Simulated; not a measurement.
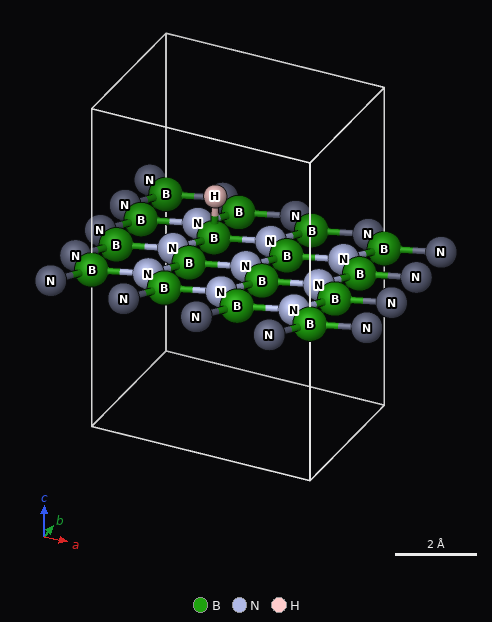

The input geometry (ball-and-stick view of the cell of the calculation, with the vacuum cut short, seen slightly off an axis; neighbours outside the cell are drawn fainter). An atom can appear more than once, as a periodic image. Near neighbours in the periodic cell (some may lie outside the picture): B has 3 N at 1.45 Å; N has 3 B at 1.45 Å; B has 1 H at 1.16 Å and 3 N at 1.45 Å; H has 1 B at 1.16 Å.

# Run report: B₉HN₉, geometry relaxation (part 1 of 2)

The run: geometry relaxation of B₉HN₉ (slab, 19 atoms in the cell). Method and program: DFT PBE, scalar-relativistic, plane waves, PAW, spin-polarised.

It belongs to a series of runs on one base structure; here: end point A relaxed.

Input:
```yaml
crystal:
  lattice:
    - [7.53, 0.0, 0.0]
    - [-3.765, 6.521171, 0.0]
    - [0.0, 0.0, 12.0]
  atoms:
    - { symbol: B, position: [0.0, 0.0, 0.0833333] }
    - { symbol: "N", position: [0.2222222, 0.1111111, 0.0833333] }
    - { symbol: B, position: [0.0, 0.3333333, 0.0833333] }
    - { symbol: "N", position: [0.2222222, 0.4444444, 0.0833333] }
    - { symbol: B, position: [0.0, 0.6666667, 0.0833333] }
    - { symbol: "N", position: [0.2222222, 0.7777778, 0.0833333] }
    - { symbol: B, position: [0.3333333, 0.0, 0.0833333] }
    - { symbol: "N", position: [0.5555556, 0.1111111, 0.0833333] }
    - { symbol: B, position: [0.3333333, 0.3333333, 0.0833333] }
    - { symbol: "N", position: [0.5555556, 0.4444444, 0.0833333] }
    - { symbol: B, position: [0.3333333, 0.6666667, 0.0833333] }
    - { symbol: "N", position: [0.5555556, 0.7777778, 0.0833333] }
    - { symbol: B, position: [0.6666667, 0.0, 0.0833333] }
    - { symbol: "N", position: [0.8888889, 0.1111111, 0.0833333] }
    - { symbol: B, position: [0.6666667, 0.3333333, 0.0833333] }
    - { symbol: "N", position: [0.8888889, 0.4444444, 0.0833333] }
    - { symbol: B, position: [0.6666667, 0.6666667, 0.0833333] }
    - { symbol: "N", position: [0.8888889, 0.7777778, 0.0833333] }
    - { symbol: H, position: [0.3486434, 0.6392715, 0.1775], spin: 1.0 }
magnetization:
  spin_polarized: true
basis:
  ecutwfc: 420.0
kpoints:
  mp_grid: { grid: [2, 2, 1] }
hamiltonian:
  xc: pbe
scf:
  occupations: { method: gaussian, width: 0.02 }
  lower_state_search: "off"
relax:
  f_tol: 0.03
  max_steps: 60
  adjacent_minimum: "off"
```

Launched with:
```bash
dft run input.yaml --threads 2 --pin off --max-ram 5120MiB --backend cpu --events-out ev --progress --plain --runs-dir out
```

Log:
```
Engine: dft, x86_64-unknown-linux-gnu
Pseudopotentials: kind: paw
Pseudopotential: B, paw, valence charge 3, recommended cutoff 420 eV (normal), B.paw
Pseudopotential: N, paw, valence charge 5, recommended cutoff 420 eV (normal), N.paw
Pseudopotential: H, paw, valence charge 1, recommended cutoff 420 eV (normal), H.paw
Functional definition: PBE
  parameter kappa = 0.804
  parameter beta = 0.06672455060314922
  exchange = pbe_x(kappa = kappa, mu = beta*pi^2/3)
  correlation = pbe_c(beta = beta)
Crystal: 19 atoms, lattice volume = 589.253 Å³
Basis set: ecut = 420 eV, 11561 PW (Γ), exchange–correlation on 108×108×162 points (8 copies of the dense FFT grid, shifted against one another)
Bands: 56, of which v1, the nominal top of the filled ones, is band 37 counted from 1 (36 counted from 0)
Symmetry: 1 space group operations
Space group: P1 (ITA 1), of the structure as read, at distance tolerance 8.4e-5 Å
Magnetic group: BNS 1.1 (UNI 1), of the structure as read, at distance tolerance 8.4e-5 Å
k-points: 4
Non-local potential: B, projectors of the file, l = 0: 2, l = 1: 2, l = 2: 1
Non-local potential: N, projectors of the file, l = 0: 2, l = 1: 2, l = 2: 1
Non-local potential: H, projectors of the file, l = 0: 2, l = 1: 1
PAW form: soft (Blöchl's): semilocal exchange-correlation on the pseudo side does not see the compensation charge
PAW one-centre angular grid: B, 110 points (default); XC on 64 Gauss nodes
PAW one-centre angular grid: N, 110 points (default); XC on 64 Gauss nodes
PAW one-centre angular grid: H, 110 points (default); XC on 64 Gauss nodes
Initial density: superposition of atomic densities (neutral atoms: chi_scale 0, normalization atom)
Starting moments: Σ|m| = 1 μB on 1 of 19 sites
Initial wavefunctions: pseudopotential atomic-orbital guess
Functional: x = pbe(κ = 0.804, μ = 0.2195149727645171), c = pbe(β = 0.06672455060314922)
SCF iter   1: F=—  HF=-4910.989107 eV  |F-HF|=—  |Δ(HF+E_count)|=         —  Δρ=4.49e-2 (↑4.49e-2 ↓4.25e-2)  dr2=4.68e1  dr2_m=9.42e-2  M=1.000 μB ∫|m|=1.014 μB  β_m=0.30  ethr=3.10e-3  ⟨swp⟩=8.9  Hψ=2559  notcnv=0  defer=21
preconditioner: auto → Resta (q_TF=auto, 1.926 Å⁻¹)  ε∞=1.6  [insulator: Δε(μ)=1.583 eV  Ē_g=16.950 eV  σ=0.020 eV  W_gap=1.00  n_scr=66 (ndim 8)  ℏωp=13.1 eV  f_vac=0.632  D(μ)=0.00/eV (n_scr^D=0)  ε∞_Penn≈1.6  vacuum switching on, ρ_ref=2.1e-2 e/Å³]
spin=Collinear: Resta preconditioning applied to the charge; magnetization (m = ρ↑ − ρ↓) channel mixes plain (no charge-response kernel on spin).
SCF iter   2: F=—  HF=-4898.024743 eV  |F-HF|=—  |Δ(HF+E_count)|=    1.30e1  Δρ=2.08e-2 (↑2.08e-2 ↓2.03e-2)  dr2=9.82e0  dr2_m=5.59e-2  M=1.000 μB ∫|m|=1.018 μB  β_m=0.30  ethr=3.10e-3  ⟨swp⟩=4.2  Hψ=1100  notcnv=0  defer=116
SCF iter   3: F=—  HF=-4894.888823 eV  |F-HF|=—  |Δ(HF+E_count)|=    3.14e0  Δρ=1.14e-2 (↑1.02e-2 ↓1.14e-2)  dr2=1.61e0  dr2_m=3.54e-2  M=1.000 μB ∫|m|=1.022 μB  β_m=0.30  ethr=3.10e-3  ⟨swp⟩=2.9  Hψ=682  notcnv=0  defer=116
SCF iter   4: F=—  HF=-4894.416809 eV  |F-HF|=—  |Δ(HF+E_count)|=   4.72e-1  Δρ=2.77e-3 (↑2.47e-3 ↓2.77e-3)  dr2=3.35e-2  dr2_m=2.04e-2  M=1.000 μB ∫|m|=1.023 μB  β_m=0.30  ethr=2.21e-3  ⟨swp⟩=4.8  Hψ=892  notcnv=0  defer=108
SCF iter   5: F=—  HF=-4894.438227 eV  |F-HF|=—  |Δ(HF+E_count)|=   2.14e-2  Δρ=2.02e-3 (↑1.76e-3 ↓2.02e-3)  dr2=1.54e-2  dr2_m=1.26e-2  M=1.000 μB ∫|m|=1.027 μB  β_m=0.30  ethr=4.59e-5  ⟨swp⟩=3.4  Hψ=554  notcnv=0  defer=108
SCF iter   6: F=—  HF=-4894.450820 eV  |F-HF|=—  |Δ(HF+E_count)|=   1.26e-2  Δρ=1.21e-3 (↑1.21e-3 ↓1.20e-3)  dr2=4.00e-4  dr2_m=7.72e-3  M=1.000 μB ∫|m|=1.030 μB  β_m=0.30  ethr=2.10e-5  ⟨swp⟩=2.9  Hψ=737  notcnv=0  defer=108
SCF iter   7: F=—  HF=-4894.455647 eV  |F-HF|=—  |Δ(HF+E_count)|=   4.83e-3  Δρ=9.59e-4 (↑9.05e-4 ↓9.59e-4)  dr2=1.41e-4  dr2_m=4.65e-3  M=1.000 μB ∫|m|=1.032 μB  β_m=0.30  ethr=5.48e-7  ⟨swp⟩=2.5  Hψ=647  notcnv=0  defer=108
SCF iter   8: F=—  HF=-4894.458508 eV  |F-HF|=—  |Δ(HF+E_count)|=   2.86e-3  Δρ=7.44e-4 (↑6.91e-4 ↓7.44e-4)  dr2=7.61e-5  dr2_m=2.77e-3  M=1.000 μB ∫|m|=1.035 μB  β_m=0.30  ethr=1.93e-7  ⟨swp⟩=2.5  Hψ=640  notcnv=0  defer=108
Mixer restart at iter 8: flushing history
spin-set hold released at iteration 8 (site moments contracting): the magnetisation degrees of freedom join the quasi-Newton model from the next iteration; the mixer history was flushed
SCF iter   9: F=—  HF=-4894.460161 eV  |F-HF|=—  |Δ(HF+E_count)|=   1.65e-3  Δρ=5.86e-4 (↑5.26e-4 ↓5.86e-4)  dr2=7.00e-5  dr2_m=1.66e-3  M=1.000 μB ∫|m|=1.036 μB  β_m=0.62  ethr=1.04e-7  ⟨swp⟩=2.5  Hψ=636  notcnv=0  defer=108
SCF iter  10: F=—  HF=-4894.462500 eV  |F-HF|=—  |Δ(HF+E_count)|=   2.34e-3  Δρ=4.31e-5 (↑4.31e-5 ↓3.19e-5)  dr2=9.70e-6  dr2_m=5.15e-6  M=1.000 μB ∫|m|=1.042 μB  β_m=0.63  ethr=3.08e-8  ⟨swp⟩=3.0  Hψ=1912  notcnv=0
iter 11 did not close the SCF: its close was put off for a magnetic moment that had not settled (scf_convergence_deferred on its scf_iter line)
SCF iter  11: F=-4894.462505 eV  HF=-4894.462504 eV  |F-HF|=8.21e-7  |Δ(HF+E_count)|=   3.41e-6  Δρ=1.74e-5 (↑1.74e-5 ↓1.56e-5)  dr2=1.39e-6  dr2_m=1.08e-6  M=1.000 μB ∫|m|=1.042 μB  β_m=0.69  ethr=1.33e-8  ⟨swp⟩=2.0  Hψ=1284  notcnv=0
iter 12 did not close the SCF: its close was put off for a magnetic moment that had not settled (scf_convergence_deferred on its scf_iter line)
SCF iter  12: F=-4894.462505 eV  HF=-4894.462505 eV  |F-HF|=2.84e-7  |Δ(HF+E_count)|=   1.73e-6  Δρ=8.12e-6 (↑8.12e-6 ↓7.49e-6)  dr2=6.41e-7  dr2_m=2.05e-7  M=1.000 μB ∫|m|=1.042 μB  β_m=0.66  ethr=1.90e-9  ⟨swp⟩=1.0  Hψ=1114  notcnv=0
SCF iter  13: F=-4894.462506 eV  HF=-4894.462506 eV  |F-HF|=1.39e-8  |Δ(HF+E_count)|=   1.59e-7  Δρ=2.69e-6 (↑2.69e-6 ↓2.66e-6)  dr2=5.95e-8  dr2_m=2.92e-8  M=1.000 μB ∫|m|=1.042 μB  ethr=8.78e-10  ⟨swp⟩=1.0  Hψ=1112  notcnv=0
SCF 1 converged in 13 iterations: F = -4894.462506 eV  dr2 = 5.95e-8
  greatest PAW one-centre occupation: 0.805 electrons in one spin orbital (limit 2), on the N atom at site 3 (counted from 0), in its partial waves of l = 0
relax step   1: F+E_penalty+E_count = -4894.46250560 eV  Δ(F+E_penalty+E_count) = +0.000e0 eV  max|allowed force component| = 3.910e0 eV/Å  Δτ_max = 0.0000 Å  (13 SCF iters, dr2 threshold 2.25e-5 eV, accepted)
Initial density: handed on by an earlier stage of this run
Starting moments: Σ|m| = 1 μB on 1 of 19 sites; this step starts from the density that it was given
Initial wavefunctions: those handed on with the density
iter 1 solved again at ethr=2.08e-4 eV; its pass at ethr=3.10e-3 eV (dr2=1.52e-1 eV) is discarded
SCF iter   1: F=—  HF=-4895.154465 eV  |F-HF|=—  |Δ(HF+E_count)|=         —  Δρ=3.57e-3 (↑2.72e-3 ↓3.57e-3)  dr2=1.48e-1  dr2_m=8.85e-3  M=1.000 μB ∫|m|=1.064 μB  β_m=0.30  ethr=2.08e-4  ⟨swp⟩=1.6  Hψ=1945  notcnv=0  defer=102
preconditioner: auto → Resta (q_TF=auto, 1.926 Å⁻¹)  ε∞=1.8  [insulator: Δε(μ)=0.946 eV  Ē_g=14.299 eV  σ=0.020 eV  W_gap=1.00  n_scr=66 (ndim 8)  ℏωp=13.1 eV  f_vac=0.675  D(μ)=0.00/eV (n_scr^D=0)  ε∞_Penn≈1.8  vacuum switching on, ρ_ref=1.5e-2 e/Å³]
spin=Collinear: Resta preconditioning applied to the charge; magnetization (m = ρ↑ − ρ↓) channel mixes plain (no charge-response kernel on spin).
SCF iter   2: F=—  HF=-4895.148688 eV  |F-HF|=—  |Δ(HF+E_count)|=   5.78e-3  Δρ=2.43e-3 (↑1.72e-3 ↓2.43e-3)  dr2=4.55e-2  dr2_m=5.54e-3  M=1.000 μB ∫|m|=1.062 μB  β_m=0.49  ethr=2.03e-4  ⟨swp⟩=2.6  Hψ=575  notcnv=0  defer=102
SCF iter   3: F=—  HF=-4895.166711 eV  |F-HF|=—  |Δ(HF+E_count)|=   1.80e-2  Δρ=7.88e-4 (↑4.97e-4 ↓7.88e-4)  dr2=2.25e-3  dr2_m=1.24e-3  M=1.000 μB ∫|m|=1.060 μB  β_m=0.61  ethr=6.24e-5  ⟨swp⟩=2.8  Hψ=671  notcnv=0  defer=103
SCF iter   4: F=—  HF=-4895.171093 eV  |F-HF|=—  |Δ(HF+E_count)|=   4.38e-3  Δρ=2.06e-4 (↑2.04e-4 ↓2.06e-4)  dr2=3.39e-4  dr2_m=1.46e-4  M=1.000 μB ∫|m|=1.059 μB  β_m=0.61  ethr=3.08e-6  ⟨swp⟩=3.0  Hψ=725  notcnv=0  defer=103
SCF iter   5: F=—  HF=-4895.171318 eV  |F-HF|=—  |Δ(HF+E_count)|=   2.26e-4  Δρ=9.60e-5 (↑9.60e-5 ↓8.54e-5)  dr2=3.96e-5  dr2_m=3.59e-5  M=1.000 μB ∫|m|=1.059 μB  β_m=0.66  ethr=4.64e-7  ⟨swp⟩=2.0  Hψ=648  notcnv=0  defer=103
iter 6 did not close the SCF: its close was put off for a magnetic moment that had not settled (scf_convergence_deferred on its scf_iter line)
SCF iter   6: F=-4895.171384 eV  HF=-4895.171383 eV  |F-HF|=3.59e-7  |Δ(HF+E_count)|=   6.50e-5  Δρ=3.06e-5 (↑3.06e-5 ↓2.63e-5)  dr2=5.04e-6  dr2_m=3.12e-6  M=1.000 μB ∫|m|=1.060 μB  β_m=0.69  ethr=5.43e-8  ⟨swp⟩=4.0  Hψ=1263  notcnv=0
SCF iter   7: F=-4895.171386 eV  HF=-4895.171388 eV  |F-HF|=1.25e-6  |Δ(HF+E_count)|=   4.41e-6  Δρ=1.29e-5 (↑1.20e-5 ↓1.29e-5)  dr2=2.07e-6  dr2_m=3.50e-7  M=1.000 μB ∫|m|=1.060 μB  ethr=6.90e-9  ⟨swp⟩=1.0  Hψ=1115  notcnv=0
SCF 2 converged in 7 iterations: F = -4895.171386 eV  dr2 = 2.07e-6
  greatest PAW one-centre occupation: 0.803 electrons in one spin orbital (limit 2), on the N atom at site 3 (counted from 0), in its partial waves of l = 0
relax step   2: F+E_penalty+E_count = -4895.17138648 eV  Δ(F+E_penalty+E_count) = -7.089e-1 eV  max|allowed force component| = 1.942e0 eV/Å  Δτ_max = 0.1948 Å  (7 SCF iters, dr2 threshold 1.00e-4 eV, accepted)
SCF iter   1: F=—  HF=-4895.365818 eV  |F-HF|=—  |Δ(HF+E_count)|=         —  Δρ=3.39e-3 (↑2.39e-3 ↓3.39e-3)  dr2=1.36e-1  dr2_m=9.38e-3  M=1.000 μB ∫|m|=1.087 μB  β_m=0.30  ethr=1.78e-3  ⟨swp⟩=4.9  Hψ=1309  notcnv=0  defer=105
preconditioner: auto → Resta (q_TF=auto, 1.926 Å⁻¹)  ε∞=1.8  [insulator: Δε(μ)=0.874 eV  Ē_g=14.193 eV  σ=0.020 eV  W_gap=1.00  n_scr=66 (ndim 8)  ℏωp=13.1 eV  f_vac=0.673  D(μ)=0.00/eV (n_scr^D=0)  ε∞_Penn≈1.8  vacuum switching on, ρ_ref=1.5e-2 e/Å³]
spin=Collinear: Resta preconditioning applied to the charge; magnetization (m = ρ↑ − ρ↓) channel mixes plain (no charge-response kernel on spin).
SCF iter   2: F=—  HF=-4895.358139 eV  |F-HF|=—  |Δ(HF+E_count)|=   7.68e-3  Δρ=2.27e-3 (↑1.51e-3 ↓2.27e-3)  dr2=3.73e-2  dr2_m=5.64e-3  M=1.000 μB ∫|m|=1.085 μB  β_m=0.47  ethr=1.86e-4  ⟨swp⟩=2.1  Hψ=699  notcnv=0  defer=108
SCF iter   3: F=—  HF=-4895.376653 eV  |F-HF|=—  |Δ(HF+E_count)|=   1.85e-2  Δρ=8.58e-4 (↑4.88e-4 ↓8.58e-4)  dr2=2.59e-3  dr2_m=1.39e-3  M=1.000 μB ∫|m|=1.081 μB  β_m=0.59  ethr=5.10e-5  ⟨swp⟩=3.0  Hψ=641  notcnv=0  defer=108
SCF iter   4: F=—  HF=-4895.381834 eV  |F-HF|=—  |Δ(HF+E_count)|=   5.18e-3  Δρ=2.48e-4 (↑2.32e-4 ↓2.48e-4)  dr2=6.26e-4  dr2_m=1.75e-4  M=1.000 μB ∫|m|=1.080 μB  β_m=0.56  ethr=3.55e-6  ⟨swp⟩=3.0  Hψ=716  notcnv=0  defer=108
SCF iter   5: F=—  HF=-4895.382099 eV  |F-HF|=—  |Δ(HF+E_count)|=   2.65e-4  Δρ=1.14e-4 (↑1.14e-4 ↓9.81e-5)  dr2=5.70e-5  dr2_m=4.97e-5  M=1.000 μB ∫|m|=1.079 μB  β_m=0.62  ethr=8.57e-7  ⟨swp⟩=2.0  Hψ=667  notcnv=0  defer=108
iter 6 did not close the SCF: its close was put off for a magnetic moment that had not settled (scf_convergence_deferred on its scf_iter line)
SCF iter   6: F=-4895.382188 eV  HF=-4895.382183 eV  |F-HF|=5.24e-6  |Δ(HF+E_count)|=   8.37e-5  Δρ=4.63e-5 (↑4.63e-5 ↓3.86e-5)  dr2=9.23e-6  dr2_m=7.53e-6  M=1.000 μB ∫|m|=1.080 μB  β_m=0.66  ethr=7.81e-8  ⟨swp⟩=4.0  Hψ=1275  notcnv=0
SCF iter   7: F=-4895.382196 eV  HF=-4895.382196 eV  |F-HF|=3.77e-7  |Δ(HF+E_count)|=   1.34e-5  Δρ=1.50e-5 (↑1.20e-5 ↓1.50e-5)  dr2=1.65e-6  dr2_m=5.97e-7  M=1.000 μB ∫|m|=1.080 μB  ethr=1.26e-8  ⟨swp⟩=1.5  Hψ=1119  notcnv=0
SCF 3 converged in 7 iterations: F = -4895.382196 eV  dr2 = 1.65e-6
  greatest PAW one-centre occupation: 0.802 electrons in one spin orbital (limit 2), on the N atom at site 3 (counted from 0), in its partial waves of l = 0
relax step   3: F+E_penalty+E_count = -4895.38219611 eV  Δ(F+E_penalty+E_count) = -2.108e-1 eV  max|allowed force component| = 5.014e-1 eV/Å  Δτ_max = 0.1970 Å  (7 SCF iters, dr2 threshold 1.00e-4 eV, accepted)
SCF iter   1: F=—  HF=-4895.412344 eV  |F-HF|=—  |Δ(HF+E_count)|=         —  Δρ=3.25e-3 (↑2.19e-3 ↓3.25e-3)  dr2=9.45e-2  dr2_m=1.06e-2  M=1.000 μB ∫|m|=1.094 μB  β_m=0.30  ethr=1.43e-3  ⟨swp⟩=5.0  Hψ=1216  notcnv=0  defer=106
preconditioner: auto → Resta (q_TF=auto, 1.926 Å⁻¹)  ε∞=1.9  [insulator: Δε(μ)=0.800 eV  Ē_g=14.145 eV  σ=0.020 eV  W_gap=1.00  n_scr=66 (ndim 8)  ℏωp=13.1 eV  f_vac=0.673  D(μ)=0.00/eV (n_scr^D=0)  ε∞_Penn≈1.9  vacuum switching on, ρ_ref=1.5e-2 e/Å³]
spin=Collinear: Resta preconditioning applied to the charge; magnetization (m = ρ↑ − ρ↓) channel mixes plain (no charge-response kernel on spin).
SCF iter   2: F=—  HF=-4895.409042 eV  |F-HF|=—  |Δ(HF+E_count)|=   3.30e-3  Δρ=2.17e-3 (↑1.45e-3 ↓2.17e-3)  dr2=3.40e-2  dr2_m=5.85e-3  M=1.000 μB ∫|m|=1.091 μB  β_m=0.53  ethr=1.29e-4  ⟨swp⟩=2.0  Hψ=663  notcnv=0  defer=108
SCF iter   3: F=—  HF=-4895.422623 eV  |F-HF|=—  |Δ(HF+E_count)|=   1.36e-2  Δρ=7.08e-4 (↑3.28e-4 ↓7.08e-4)  dr2=3.16e-3  dr2_m=7.74e-4  M=1.000 μB ∫|m|=1.085 μB  β_m=0.51  ethr=4.65e-5  ⟨swp⟩=3.0  Hψ=719  notcnv=0  defer=108
SCF iter   4: F=—  HF=-4895.424048 eV  |F-HF|=—  |Δ(HF+E_count)|=   1.43e-3  Δρ=2.47e-4 (↑1.97e-4 ↓2.47e-4)  dr2=2.25e-4  dr2_m=1.79e-4  M=1.000 μB ∫|m|=1.084 μB  β_m=0.63  ethr=4.32e-6  ⟨swp⟩=2.0  Hψ=647  notcnv=0  defer=108
SCF iter   5: F=—  HF=-4895.424622 eV  |F-HF|=—  |Δ(HF+E_count)|=   5.74e-4  Δρ=9.97e-5 (↑6.38e-5 ↓9.97e-5)  dr2=9.31e-5  dr2_m=2.39e-5  M=1.000 μB ∫|m|=1.083 μB  β_m=0.57  ethr=3.08e-7  ⟨swp⟩=2.1  Hψ=631  notcnv=0  defer=108
iter 6 did not close the SCF: its close was put off for a magnetic moment that had not settled (scf_convergence_deferred on its scf_iter line)
SCF iter   6: F=-4895.424646 eV  HF=-4895.424643 eV  |F-HF|=2.81e-6  |Δ(HF+E_count)|=   2.09e-5  Δρ=3.50e-5 (↑3.50e-5 ↓2.44e-5)  dr2=4.68e-6  dr2_m=3.56e-6  M=1.000 μB ∫|m|=1.082 μB  β_m=0.78  ethr=2.30e-8  ⟨swp⟩=3.0  Hψ=1577  notcnv=0
iter 7 did not close the SCF: its close was put off for a magnetic moment that had not settled (scf_convergence_deferred on its scf_iter line)
SCF iter   7: F=-4895.424647 eV  HF=-4895.424649 eV  |F-HF|=1.71e-6  |Δ(HF+E_count)|=   5.96e-6  Δρ=1.37e-5 (↑1.06e-5 ↓1.37e-5)  dr2=2.40e-6  dr2_m=2.69e-7  M=1.000 μB ∫|m|=1.082 μB  β_m=0.70  ethr=6.41e-9  ⟨swp⟩=2.0  Hψ=1272  notcnv=0
SCF iter   8: F=-4895.424649 eV  HF=-4895.424649 eV  |F-HF|=9.34e-8  |Δ(HF+E_count)|=   3.28e-7  Δρ=3.94e-6 (↑3.04e-6 ↓3.94e-6)  dr2=1.64e-7  dr2_m=3.17e-8  M=1.000 μB ∫|m|=1.082 μB  ethr=3.29e-9  ⟨swp⟩=1.0  Hψ=1111  notcnv=0
SCF 4 converged in 8 iterations: F = -4895.424649 eV  dr2 = 1.64e-7
  greatest PAW one-centre occupation: 0.801 electrons in one spin orbital (limit 2), on the N atom at site 3 (counted from 0), in its partial waves of l = 0
relax step   4: F+E_penalty+E_count = -4895.42464850 eV  Δ(F+E_penalty+E_count) = -4.245e-2 eV  max|allowed force component| = 9.045e-2 eV/Å  Δτ_max = 0.1743 Å  (8 SCF iters, dr2 threshold 1.68e-5 eV, accepted)
```

The PBE relaxation behind this (19 atoms in its input) took 31 s (wall time) on 2 threads of Intel Xeon Platinum 8488C (Sapphire Rapids), with a peak memory of 0.99 GiB. The host was shared, and the program was a development build.
